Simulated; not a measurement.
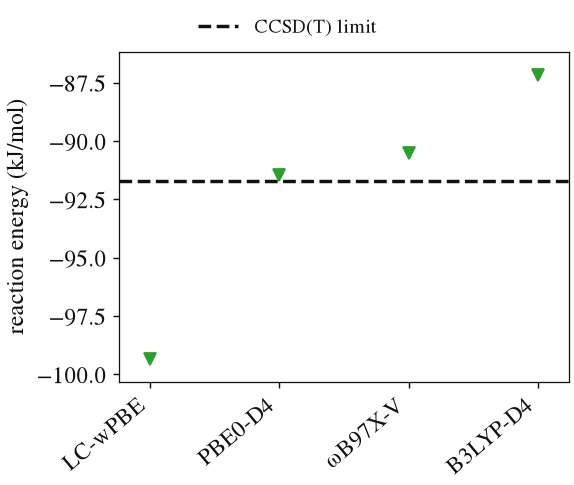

Electronic reaction energy of CH₆BClSi₂ (ClC1B[SiH2][SiH2]1) + H₂ ([H][H]) → CH₇BSi₂ (B1C[SiH2][SiH2]1) + HCl (Cl) (SMILES in brackets) at several levels (functionals in def2-TZVPP unless a basis is named), isolated molecules at PBE0-D4 triple-zeta geometries, minima by their frequencies, no zero-point or thermal terms. The line is frozen-core CCSD(T) at the basis limit (MP2 extrapolated from triple and quadruple zeta, plus CCSD(T) less MP2 in a smaller set). No dispersion term is added to LC-wPBE.

What range do the values span, the line included?

Answer. From −99.3 kJ/mol (LC-wPBE) to −87.2 kJ/mol (B3LYP-D4).

What do zero-point energy and temperature add?

Answer. Zero-point change 15.4 kJ/mol; at 298.15 K and 1 bar the CCSD(T) limit plus thermal terms gives an enthalpy of reaction of −79.6 and a free energy of −85.5 kJ/mol (harmonic PBE0-D4 modes, ideal gas).
